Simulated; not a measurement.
The input:

```
crystal:
  lattice:
    - [0.0, 4.64263, 0.0]
    - [8.60946, -2.321315, 0.0]
    - [2.794011, 0.0, -6.808431]
  atoms:
    - { symbol: Sr, position: [0.14204, 0.28408, 0.42266] }
    - { symbol: Sr, position: [0.85796, 0.71592, 0.57734] }
    - { symbol: Sr, position: [0.0, 0.0, 0.0] }
    - { symbol: Pb, position: [0.33048, 0.66096, 0.97133] }
    - { symbol: Pb, position: [0.66952, 0.33904, 0.02867] }
    - { symbol: As, position: [0.20742, 0.41484, 0.80824] }
    - { symbol: As, position: [0.79258, 0.58516, 0.19176] }
    - { symbol: As, position: [0.49436, 0.98872, 0.67463] }
    - { symbol: As, position: [0.50564, 0.01128, 0.32537] }
  symmetry: { tolerance: 0.0003 }
kpoints:
  mp_grid: { grid: [6, 6, 4], shift: [0, 0, 0] }
  band_path:
    path:
      - [0.0, 0.0, 0.0]
      - [0.54246985, -0.27123493, 0.0]
      - [0.45753015, -0.72876507, 0.0]
      - [0.0, -0.5, 0.0]
      - [0.0, 0.0, 0.0]
      - [0.0, -0.5, -0.5]
      - [0.49525489, -0.74762744, -0.5]
      - [0.50474511, -0.25237256, -0.5]
      - [0.0, 0.0, -0.5]
      - [0.0, 0.0, 0.0]
      - [0.5, -0.5, -0.5]
    npoints: 6
magnetization:
  spin_polarized: false
scf:
  occupations: { method: fermi_dirac }
  lower_state_search: "off"
  max_iter: 200
hamiltonian:
  pseudopotentials: { kind: paw }
  xc: pbe
basis:
  ecutwfc: 420
  fft_grid_basis: typed
output:
  forces: true
  stress: true
  eigenvalues: true
  populations: true
  elf: true
  write_potential: true
  volumetric_format: npy
  dos:
    e_range: [-12, 8]
    de: 0.05
    projected: { site_lists: { As: [As], Pb: [Pb], Sr: [Sr] } }
checkpoint:
  read: saved_state
```

What will the band structure look like? The path is Γ–C–C2–Y2–Γ–M2–D–D2–A–Γ–L2.

A metal: bands cross the Fermi level along this path. The last band that the electron count would fill rises to 0.28 eV above the Fermi level between Γ and C, leaving holes there, and the next band dips to 0.44 eV below it between Γ and M2, holding electrons: an overlap of 0.72 eV. At L2 the nearest levels lie 0.41 eV below and 0.35 eV above the Fermi level.

The structure was built from a prototype or by substitution, so it need not be a known phase. The atoms aren't at rest in this cell (largest force 1.7 eV/Å), so the relaxed material can differ. Spin-orbit coupling is left out, which matters for Pb.

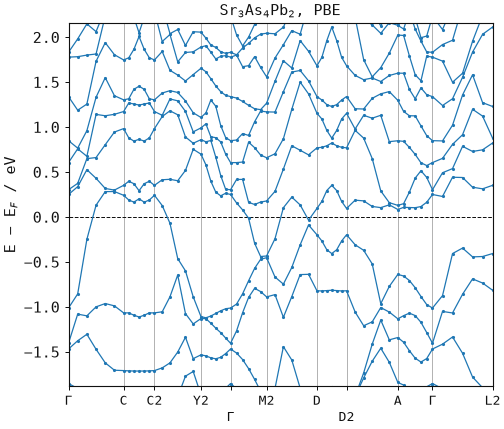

Band structure. Energies are counted from the Fermi level. The path runs straight from each named point to the next. The path has few k points, so lines between them are rough.

Timing: the run behind this (9 atoms in its input) took 2 min of wall time on one thread (processor not recorded). The program was a development build.
